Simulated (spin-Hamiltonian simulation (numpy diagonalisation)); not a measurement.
# Repolarisation of muonium with an anisotropic coupling

Computed from the exact levels of a muon and an electron spin that couple to one another. The muon's hyperfine coupling is 516 MHz along its axis and 390 MHz across it; the field makes 54.7° with the axis. In the right-hand plot larger points have a larger amplitude, and those under 0.02 are left out.

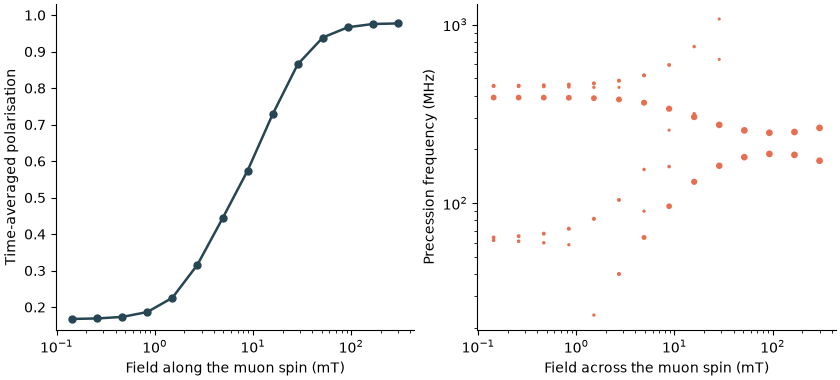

At the lowest field the muon keeps 17 % of its polarisation on average; at 300 mT along its spin it keeps 98 %. The field decouples it from the electron. At 300 mT across the spin two frequencies remain, 172.60 and 263.76 MHz. Their sum, 436.4 MHz, is close to the coupling for this field direction, √(A∥² cos²θ + A⊥² sin²θ) = 436.1 MHz.
